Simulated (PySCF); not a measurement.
## Geometry relaxation, with input and output: C$_{2}$H$_{11}$OSi$_{3}$ (part 1 of 4)

The run: geometry relaxation of C$_{2}$H$_{11}$OSi$_{3}$, multiplicity 2, SMILES C[Si](C[SiH3])O[SiH3]. Method and program: PBE0-D3(BJ)/def2-SVP geometry optimisation, gas phase (PySCF 2.14.0).

The run did not end well.

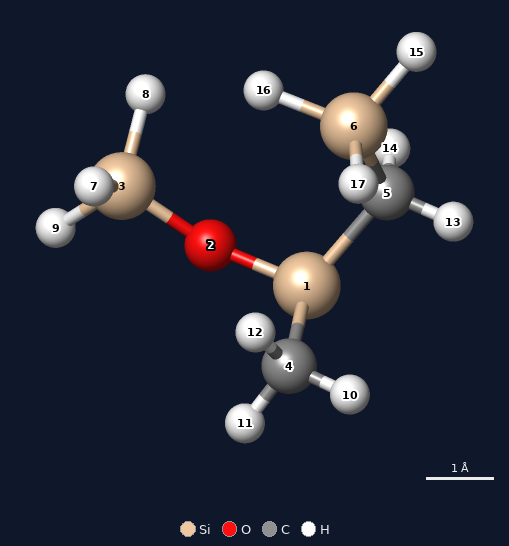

The structure as given in the input (ball-and-stick view, seen at a tilt; atoms are numbered from 1 in the order of the input).

### Input file
```
{"job": {"xc": "PBE0", "basis": "def2-SVP", "d3": "d3bj", "grid": 2, "kind": "geom", "shake": 0.01}, "charge": 0, "multiplicity": 2}
Si     0.061218     1.381071     0.176952
O      0.120241     0.560797     1.570090
Si     0.073301    -0.737397     2.522196
C     -1.737118     1.373134    -0.420081
C      1.242928     0.620569    -1.095476
Si     0.800065    -1.144085    -1.615800
H     -0.931218    -1.656732     2.051834
H      1.432289    -1.349639     2.463746
H     -0.222500    -0.200910     3.874287
H     -1.882129     1.854432    -1.370663
H     -2.440805     1.865296     0.294470
H     -2.101035     0.341103    -0.510334
H      1.266691     1.271551    -1.979585
H      2.232017     0.625018    -0.650371
H      1.843219    -1.665593    -2.512376
H      0.703508    -2.012219    -0.438073
H     -0.470185    -1.126597    -2.340727
```

The first line tells a small driver script what to run in PySCF; the rest is the geometry in Å.

Hardware: 1 CPU thread, shared host.

Run as:
```bash
OMP_NUM_THREADS=1 python <driver script> task.json out
```

### What the program printed
```
step   0  E = -1025.64022340  max force = 0.026729
step   1  E = -1025.64786353  max force = 0.004201
step   2  E = -1025.64817195  max force = 0.001241
step   3  E = -1025.64820174  max force = 0.000580
step   4  E = -1025.64822061  max force = 0.000538
step   5  E = -1025.64823712  max force = 0.000674
step   6  E = -1025.64825629  max force = 0.000656
step   7  E = -1025.64827846  max force = 0.000592
step   8  E = -1025.64830222  max force = 0.000570
step   9  E = -1025.64832499  max force = 0.000505
step  10  E = -1025.64834831  max force = 0.000537
step  11  E = -1025.64838033  max force = 0.000695
step  12  E = -1025.64842656  max force = 0.001040
step  13  E = -1025.64847122  max force = 0.000931
step  14  E = -1025.64850044  max force = 0.000656
step  15  E = -1025.64851582  max force = 0.000511
step  16  E = -1025.64851872  max force = 0.000641
step  17  E = -1025.64852248  max force = 0.000704
step  18  E = -1025.64852539  max force = 0.000749
step  19  E = -1025.64853229  max force = 0.000779
step  20  E = -1025.64853814  max force = 0.000763
step  21  E = -1025.64854408  max force = 0.000716
step  22  E = -1025.64854784  max force = 0.000689
step  23  E = -1025.64855130  max force = 0.000684
step  24  E = -1025.64855552  max force = 0.000700
step  25  E = -1025.64856350  max force = 0.000730
step  26  E = -1025.64857649  max force = 0.000741
step  27  E = -1025.64859389  max force = 0.000683
step  28  E = -1025.64860906  max force = 0.000603
step  29  E = -1025.64861391  max force = 0.000621
step  30  E = -1025.64861662  max force = 0.000628
step  31  E = -1025.64861887  max force = 0.000619
step  32  E = -1025.64862182  max force = 0.000620
step  33  E = -1025.64862559  max force = 0.000620
step  34  E = -1025.64863202  max force = 0.000640
step  35  E = -1025.64865021  max force = 0.000701
step  36  E = -1025.64874309  max force = 0.001557
step  37  E = -1025.64873817  max force = 0.001412
step  38  E = -1025.64885483  max force = 0.001801
step  39  E = -1025.64891772  max force = 0.001499
step  40  E = -1025.64897775  max force = 0.001208
step  41  E = -1025.64901813  max force = 0.001057
step  42  E = -1025.64912267  max force = 0.001142
step  43  E = -1025.64922331  max force = 0.001383
step  44  E = -1025.64932957  max force = 0.000841
step  45  E = -1025.64936018  max force = 0.000795
optimisation not converged
```

### Trajectory as extended XYZ (Å, eV, eV/Å), 46 frames, from step=0 to step=45
```
17
Properties=species:S:1:pos:R:3:forces:R:3 step=0 energy=-27909.09204
Si    0.0612    1.3811    0.1769   -0.2981   1.0561  -1.3745
O     0.1202    0.5608    1.5701    0.0338   0.4978   0.0148
Si    0.0733   -0.7374    2.5222    0.9231  -0.0780   1.0032
C    -1.7371    1.3731   -0.4201   -0.2942  -0.1083   1.0976
C     1.2429    0.6206   -1.0955   -0.8285  -0.1803   0.1439
Si    0.8001   -1.1441   -1.6158    0.4316   0.8084   0.0354
H    -0.9312   -1.6567    2.0518   -0.7487  -0.7908  -0.1938
H     1.4323   -1.3496    2.4638   -0.0285  -0.2702   0.1939
H    -0.2225   -0.2009    3.8743   -0.0615  -0.2895   0.2689
H    -1.8821    1.8544   -1.3707    0.0340   0.4117  -0.8579
H    -2.4408    1.8653    0.2945    0.5143  -0.1256  -0.1857
H    -2.1010    0.3411   -0.5103    0.0200  -0.2720  -0.0841
H     1.2667    1.2715   -1.9796    0.0283   0.0643  -0.1456
H     2.2320    0.6250   -0.6504    0.6332  -0.0047   0.1891
H     1.8432   -1.6656   -2.5124    0.3073  -0.2810  -0.2845
H     0.7035   -2.0122   -0.4381   -0.0924  -0.3549   0.4322
H    -0.4702   -1.1266   -2.3407   -0.5735  -0.0830  -0.2528
17
Properties=species:S:1:pos:R:3:forces:R:3 step=1 energy=-27909.29993
Si   -0.0511    1.4318    0.1646    0.0055  -0.2160   0.0163
O     0.0125    0.5336    1.5675   -0.0038  -0.0278   0.0982
Si    0.0094   -0.7771    2.5769   -0.0472   0.0428  -0.0398
C    -1.7796    1.2823   -0.5699    0.0031  -0.0021  -0.0875
C     1.2530    0.7481   -1.0171    0.1190   0.0675  -0.0732
Si    0.9451   -1.0221   -1.5889   -0.1321  -0.0261   0.0688
H    -1.0319   -1.7513    2.1366   -0.0314  -0.0506  -0.0263
H     1.3370   -1.4648    2.5770    0.0028   0.0596  -0.0325
H    -0.3081   -0.3589    3.9774    0.0353   0.0715  -0.0840
H    -1.8571    1.7713   -1.5554    0.0793  -0.0077   0.0611
H    -2.5171    1.7480    0.0935   -0.1200   0.0797   0.1043
H    -2.0663    0.2237   -0.6925    0.0597  -0.0149   0.0087
H     1.3019    1.4071   -1.9030    0.0140  -0.0305   0.0166
H     2.2416    0.7992   -0.5249   -0.0615   0.0037  -0.0277
H     2.0287   -1.5527   -2.4750    0.0211   0.0570   0.0276
H     0.8244   -1.9276   -0.4016    0.0220   0.0013  -0.0266
H    -0.3458   -1.0920   -2.3445    0.0341  -0.0072  -0.0040
17
Properties=species:S:1:pos:R:3:forces:R:3 step=2 energy=-27909.30833
Si   -0.0544    1.4165    0.1637    0.0446  -0.0272   0.0405
O     0.0062    0.5214    1.5656   -0.0307   0.0088  -0.0193
Si   -0.0014   -0.7848    2.5736   -0.0021   0.0088  -0.0053
C    -1.7862    1.2912   -0.5596   -0.0638   0.0162   0.0284
C     1.2503    0.7434   -1.0234   -0.0024   0.0366  -0.0304
Si    0.9497   -1.0284   -1.5883   -0.0312  -0.0218   0.0184
H    -1.0438   -1.7684    2.1461    0.0083  -0.0045  -0.0045
H     1.3330   -1.4561    2.5668    0.0035  -0.0062  -0.0086
H    -0.3050   -0.3330    3.9626   -0.0011   0.0124   0.0000
H    -1.8490    1.7898   -1.5394    0.0266   0.0052   0.0040
H    -2.5235    1.7610    0.1105    0.0254  -0.0160  -0.0198
H    -2.0737    0.2340   -0.6911    0.0088  -0.0046  -0.0055
H     1.2981    1.4007   -1.9095   -0.0041  -0.0160   0.0013
H     2.2368    0.7983   -0.5318   -0.0085  -0.0014   0.0043
H     2.0506   -1.5322   -2.4667    0.0167   0.0085   0.0023
H     0.8417   -1.9385   -0.4050    0.0049   0.0006  -0.0039
H    -0.3328   -1.1161   -2.3533    0.0052   0.0006  -0.0017
17
Properties=species:S:1:pos:R:3:forces:R:3 step=3 energy=-27909.30914
Si   -0.0552    1.4177    0.1647    0.0298   0.0002   0.0213
O     0.0043    0.5192    1.5630   -0.0298   0.0071  -0.0132
Si   -0.0021   -0.7896    2.5664    0.0153  -0.0017   0.0070
C    -1.7877    1.2982   -0.5576   -0.0203   0.0032   0.0086
C     1.2453    0.7448   -1.0261   -0.0166   0.0141  -0.0112
Si    0.9499   -1.0323   -1.5786    0.0037  -0.0085   0.0030
H    -1.0388   -1.7771    2.1337    0.0048   0.0006   0.0003
H     1.3352   -1.4559    2.5582   -0.0024  -0.0065   0.0007
H    -0.3092   -0.3377    3.9546   -0.0026  -0.0022   0.0028
H    -1.8431    1.8033   -1.5342    0.0056   0.0047  -0.0044
H    -2.5245    1.7655    0.1132    0.0036  -0.0055  -0.0060
H    -2.0747    0.2418   -0.6967    0.0025   0.0024  -0.0062
H     1.2894    1.3968   -1.9157   -0.0047  -0.0082  -0.0048
H     2.2322    0.8036   -0.5365    0.0065  -0.0005   0.0016
H     2.0568   -1.5305   -2.4533    0.0037  -0.0004   0.0021
H     0.8499   -1.9368   -0.3907    0.0004   0.0004  -0.0008
H    -0.3313   -1.1322   -2.3437    0.0005   0.0007  -0.0008
17
Properties=species:S:1:pos:R:3:forces:R:3 step=4 energy=-27909.30965
Si   -0.0568    1.4194    0.1664    0.0137   0.0132  -0.0014
O     0.0014    0.5159    1.5607   -0.0276  -0.0024  -0.0037
Si   -0.0012   -0.7964    2.5597    0.0199  -0.0068   0.0082
C    -1.7900    1.3096   -0.5573    0.0173   0.0017  -0.0029
C     1.2389    0.7464   -1.0297   -0.0162  -0.0089   0.0104
Si    0.9523   -1.0374   -1.5670    0.0202   0.0052  -0.0045
H    -1.0273   -1.7905    2.1176   -0.0015   0.0024   0.0019
H     1.3400   -1.4548    2.5560   -0.0025  -0.0004   0.0044
H    -0.3194   -0.3495    3.9471   -0.0015  -0.0064   0.0023
H    -1.8377    1.8243   -1.5294   -0.0076   0.0028  -0.0034
H    -2.5275    1.7726    0.1148   -0.0065  -0.0004   0.0015
H    -2.0775    0.2550   -0.7084   -0.0027   0.0019  -0.0048
H     1.2764    1.3914   -1.9244   -0.0056  -0.0006  -0.0048
H     2.2277    0.8111   -0.5446    0.0093   0.0039  -0.0052
H     2.0635   -1.5316   -2.4391   -0.0042  -0.0046   0.0010
H     0.8629   -1.9340   -0.3726   -0.0022  -0.0005   0.0013
H    -0.3291   -1.1527   -2.3293   -0.0023  -0.0001  -0.0003
17
Properties=species:S:1:pos:R:3:forces:R:3 step=5 energy=-27909.31010
Si   -0.0586    1.4210    0.1687    0.0041   0.0143  -0.0144
O    -0.0033    0.5104    1.5584   -0.0274  -0.0114   0.0014
Si   -0.0003   -0.8052    2.5534    0.0177  -0.0050   0.0041
C    -1.7914    1.3241   -0.5588    0.0347   0.0025  -0.0098
C     1.2315    0.7478   -1.0334   -0.0031  -0.0259   0.0243
Si    0.9565   -1.0432   -1.5538    0.0198   0.0126  -0.0058
H    -1.0098   -1.8100    2.0978   -0.0051   0.0031   0.0023
H     1.3478   -1.4495    2.5612   -0.0006   0.0045   0.0046
H    -0.3378   -0.3665    3.9389   -0.0003  -0.0058   0.0015
H    -1.8320    1.8520   -1.5244   -0.0137   0.0009   0.0000
H    -2.5305    1.7805    0.1158   -0.0100   0.0016   0.0062
H    -2.0804    0.2725   -0.7261   -0.0046   0.0008  -0.0019
H     1.2587    1.3852   -1.9338   -0.0062   0.0056  -0.0030
H     2.2238    0.8211   -0.5563    0.0067   0.0084  -0.0106
H     2.0687   -1.5347   -2.4260   -0.0069  -0.0046  -0.0008
H     0.8810   -1.9306   -0.3518   -0.0024  -0.0010   0.0015
H    -0.3273   -1.1762   -2.3092   -0.0027  -0.0007   0.0004
17
Properties=species:S:1:pos:R:3:forces:R:3 step=6 energy=-27909.31062
Si   -0.0602    1.4215    0.1716    0.0025   0.0104  -0.0178
O    -0.0113    0.5011    1.5552   -0.0290  -0.0184   0.0005
Si   -0.0008   -0.8172    2.5473    0.0127   0.0025  -0.0002
C    -1.7916    1.3435   -0.5615    0.0332   0.0033  -0.0135
C     1.2232    0.7487   -1.0379    0.0154  -0.0337   0.0286
Si    0.9637   -1.0504   -1.5383    0.0086   0.0128  -0.0034
H    -0.9848   -1.8382    2.0728   -0.0059   0.0023   0.0016
H     1.3578   -1.4381    2.5767    0.0010   0.0066   0.0022
H    -0.3693   -0.3890    3.9283    0.0009  -0.0028   0.0001
H    -1.8257    1.8901   -1.5171   -0.0140  -0.0008   0.0036
H    -2.5327    1.7896    0.1176   -0.0077   0.0016   0.0092
H    -2.0834    0.2965   -0.7514   -0.0039  -0.0009   0.0013
H     1.2333    1.3770   -1.9449   -0.0062   0.0092  -0.0003
H     2.2212    0.8354   -0.5745    0.0004   0.0113  -0.0116
H     2.0733   -1.5385   -2.4157   -0.0060  -0.0018  -0.0028
H     0.9098   -1.9274   -0.3275   -0.0003  -0.0009   0.0009
H    -0.3257   -1.2058   -2.2800   -0.0019  -0.0006   0.0016
17
Properties=species:S:1:pos:R:3:forces:R:3 step=7 energy=-27909.31123
Si   -0.0608    1.4202    0.1744    0.0077   0.0052  -0.0116
O    -0.0229    0.4877    1.5503   -0.0305  -0.0217  -0.0043
Si   -0.0047   -0.8312    2.5422    0.0076   0.0124  -0.0023
C    -1.7900    1.3655   -0.5650    0.0139   0.0038  -0.0133
C     1.2158    0.7486   -1.0430    0.0297  -0.0270   0.0196
Si    0.9747   -1.0586   -1.5222   -0.0067   0.0055   0.0015
H    -0.9561   -1.8725    2.0461   -0.0037   0.0003   0.0002
H     1.3664   -1.4211    2.6026    0.0018   0.0045  -0.0015
H    -0.4134   -0.4137    3.9152    0.0016   0.0012  -0.0010
H    -1.8201    1.9356   -1.5070   -0.0091  -0.0020   0.0057
H    -2.5326    1.7974    0.1220   -0.0006  -0.0002   0.0092
H    -2.0855    0.3247   -0.7821   -0.0006  -0.0023   0.0039
H     1.2014    1.3676   -1.9567   -0.0042   0.0081   0.0018
H     2.2210    0.8541   -0.5995   -0.0067   0.0099  -0.0058
H     2.0762   -1.5411   -2.4125   -0.0030   0.0023  -0.0048
H     0.9518   -1.9252   -0.3030    0.0034  -0.0002  -0.0003
H    -0.3244   -1.2393   -2.2413   -0.0006   0.0002   0.0030
17
Properties=species:S:1:pos:R:3:forces:R:3 step=8 energy=-27909.31187
Si   -0.0597    1.4172    0.1759    0.0147   0.0025  -0.0008
O    -0.0363    0.4718    1.5433   -0.0293  -0.0207  -0.0091
Si   -0.0130   -0.8445    2.5384    0.0049   0.0185  -0.0005
C    -1.7869    1.3860   -0.5682   -0.0113   0.0036  -0.0092
C     1.2113    0.7480   -1.0486    0.0290  -0.0075   0.0004
Si    0.9884   -1.0663   -1.5077   -0.0169  -0.0050   0.0064
H    -0.9309   -1.9061    2.0227    0.0002  -0.0016  -0.0013
H     1.3691   -1.4030    2.6334    0.0015  -0.0003  -0.0042
H    -0.4632   -0.4348    3.9009    0.0017   0.0041  -0.0014
H    -1.8172    1.9809   -1.4946   -0.0017  -0.0022   0.0050
H    -2.5292    1.8010    0.1298    0.0067  -0.0022   0.0060
H    -2.0853    0.3521   -0.8125    0.0034  -0.0027   0.0045
H     1.1683    1.3580   -1.9678    0.0010   0.0024   0.0020
H     2.2237    0.8753   -0.6279   -0.0106   0.0042   0.0050
H     2.0762   -1.5407   -2.4187   -0.0002   0.0054  -0.0059
H     1.0051   -1.9238   -0.2819    0.0070   0.0007  -0.0012
H    -0.3238   -1.2722   -2.1959    0.0000   0.0008   0.0043
17
Properties=species:S:1:pos:R:3:forces:R:3 step=9 energy=-27909.31249
Si   -0.0572    1.4141    0.1755    0.0171   0.0035   0.0073
O    -0.0485    0.4567    1.5345   -0.0247  -0.0165  -0.0111
Si   -0.0235   -0.8547    2.5353    0.0057   0.0169   0.0035
C    -1.7835    1.4010   -0.5705   -0.0260   0.0025  -0.0023
C     1.2103    0.7476   -1.0540    0.0121   0.0135  -0.0179
Si    1.0018   -1.0722   -1.4959   -0.0161  -0.0114   0.0084
H    -0.9150   -1.9323    2.0066    0.0031  -0.0021  -0.0016
H     1.3656   -1.3894    2.6593    0.0007  -0.0044  -0.0044
H    -0.5065   -0.4475    3.8874    0.0014   0.0045  -0.0009
H    -1.8179    2.0171   -1.4826    0.0041  -0.0014   0.0022
H    -2.5238    1.7995    0.1395    0.0092  -0.0029   0.0011
H    -2.0828    0.3728   -0.8367    0.0055  -0.0018   0.0030
H     1.1414    1.3499   -1.9770    0.0084  -0.0043   0.0004
H     2.2278    0.8949   -0.6532   -0.0090  -0.0032   0.0148
H     2.0723   -1.5376   -2.4317    0.0003   0.0056  -0.0060
H     1.0607   -1.9221   -0.2663    0.0086   0.0011  -0.0017
H    -0.3245   -1.2993   -2.1497   -0.0005   0.0005   0.0051
17
Properties=species:S:1:pos:R:3:forces:R:3 step=10 energy=-27909.31313
Si   -0.0547    1.4118    0.1735    0.0134   0.0065   0.0097
O    -0.0590    0.4430    1.5241   -0.0179  -0.0112  -0.0110
Si   -0.0339   -0.8622    2.5320    0.0088   0.0094   0.0075
C    -1.7810    1.4121   -0.5726   -0.0246   0.0004   0.0051
C     1.2111    0.7481   -1.0593   -0.0114   0.0265  -0.0276
Si    1.0136   -1.0766   -1.4849   -0.0070  -0.0110   0.0070
H    -0.9058   -1.9522    1.9958    0.0038  -0.0011  -0.0007
H     1.3592   -1.3807    2.6782   -0.0003  -0.0056  -0.0025
H    -0.5409   -0.4535    3.8748    0.0011   0.0026   0.0003
H    -1.8211    2.0457   -1.4722    0.0067   0.0000  -0.0013
H    -2.5185    1.7949    0.1490    0.0063  -0.0017  -0.0037
H    -2.0792    0.3882   -0.8562    0.0046  -0.0003   0.0004
H     1.1214    1.3429   -1.9855    0.0153  -0.0084  -0.0018
H     2.2315    0.9119   -0.6735   -0.0038  -0.0093   0.0198
H     2.0642   -1.5331   -2.4475   -0.0012   0.0033  -0.0051
H     1.1164   -1.9191   -0.2533    0.0081   0.0009  -0.0014
H    -0.3268   -1.3225   -2.1019   -0.0018  -0.0010   0.0054
17
Properties=species:S:1:pos:R:3:forces:R:3 step=11 energy=-27909.31400
Si   -0.0528    1.4097    0.1700    0.0053   0.0107   0.0077
O    -0.0706    0.4260    1.5094   -0.0102  -0.0060  -0.0102
Si   -0.0451   -0.8707    2.5271    0.0132  -0.0019   0.0111
C    -1.7794    1.4251   -0.5759   -0.0101  -0.0032   0.0125
C     1.2113    0.7495   -1.0666   -0.0357   0.0298  -0.0287
Si    1.0269   -1.0816   -1.4699    0.0059  -0.0045   0.0024
H    -0.8949   -1.9751    1.9848    0.0023   0.0012   0.0009
H     1.3516   -1.3719    2.6974   -0.0010  -0.0036   0.0005
H    -0.5775   -0.4581    3.8589    0.0008  -0.0006   0.0017
H    -1.8256    2.0788   -1.4603    0.0069   0.0017  -0.0047
H    -2.5137    1.7885    0.1589   -0.0009   0.0009  -0.0078
H    -2.0748    0.4062   -0.8800    0.0009   0.0014  -0.0028
H     1.1009    1.3338   -1.9973    0.0209  -0.0093  -0.0039
H     2.2338    0.9307   -0.6953    0.0029  -0.0132   0.0195
H     2.0487   -1.5279   -2.4678   -0.0039  -0.0005  -0.0036
H     1.1890   -1.9124   -0.2371    0.0060   0.0004  -0.0002
H    -0.3312   -1.3521   -2.0357   -0.0033  -0.0034   0.0055
17
Properties=species:S:1:pos:R:3:forces:R:3 step=12 energy=-27909.31526
Si   -0.0519    1.4071    0.1644   -0.0054   0.0153   0.0022
O    -0.0859    0.3997    1.4854   -0.0033  -0.0036  -0.0097
Si   -0.0588   -0.8834    2.5189    0.0182  -0.0146   0.0140
C    -1.7787    1.4458   -0.5814    0.0146  -0.0079   0.0185
C     1.2084    0.7520   -1.0792   -0.0535   0.0227  -0.0205
Si    1.0454   -1.0892   -1.4449    0.0173   0.0068  -0.0050
H    -0.8728   -2.0105    1.9687   -0.0012   0.0045   0.0026
H     1.3427   -1.3567    2.7265   -0.0014   0.0014   0.0039
H    -0.6303   -0.4660    3.8329    0.0005  -0.0045   0.0032
H    -1.8299    2.1294   -1.4423    0.0052   0.0034  -0.0076
H    -2.5100    1.7802    0.1695   -0.0110   0.0045  -0.0108
H    -2.0696    0.4360   -0.9179   -0.0050   0.0030  -0.0056
H     1.0716    1.3183   -2.0174    0.0237  -0.0060  -0.0047
H     2.2331    0.9564   -0.7273    0.0096  -0.0135   0.0133
H     2.0173   -1.5236   -2.4967   -0.0068  -0.0050  -0.0011
H     1.3026   -1.8967   -0.2132    0.0026  -0.0001   0.0025
H    -0.3365   -1.4002   -1.9255   -0.0041  -0.0063   0.0049
17
Properties=species:S:1:pos:R:3:forces:R:3 step=13 energy=-27909.31647
Si   -0.0527    1.4041    0.1574   -0.0136   0.0161  -0.0025
O    -0.1001    0.3669    1.4549   -0.0030  -0.0053  -0.0115
Si   -0.0711   -0.8987    2.5087    0.0220  -0.0211   0.0151
C    -1.7787    1.4712   -0.5890    0.0369  -0.0110   0.0195
C     1.2009    0.7553   -1.0962   -0.0479   0.0086  -0.0047
Si    1.0651   -1.0978   -1.4122    0.0187   0.0153  -0.0121
H    -0.8372   -2.0545    1.9495   -0.0054   0.0066   0.0036
H     1.3349   -1.3335    2.7648   -0.0013   0.0071   0.0055
H    -0.6932   -0.4782    3.7987    0.0004  -0.0068   0.0040
H    -1.8311    2.1895   -1.4209    0.0024   0.0037  -0.0083
H    -2.5101    1.7721    0.1758   -0.0184   0.0074  -0.0109
H    -2.0647    0.4744   -0.9659   -0.0106   0.0033  -0.0059
H     1.0379    1.2981   -2.0438    0.0194   0.0012  -0.0035
H     2.2276    0.9837   -0.7654    0.0122  -0.0090   0.0016
H     1.9667   -1.5254   -2.5277   -0.0070  -0.0079   0.0021
H     1.4414   -1.8691   -0.1884   -0.0012  -0.0007   0.0051
H    -0.3392   -1.4593   -1.7796   -0.0034  -0.0076   0.0028
```

Cost: the PBE0-D3(BJ)/def2-SVP geometry optimisation behind this (17 atoms in its input) lasted 17 min of wall time on one thread of Arm Neoverse V2, with a peak memory of 0.87 GiB. The machine was shared, so the time is rough.
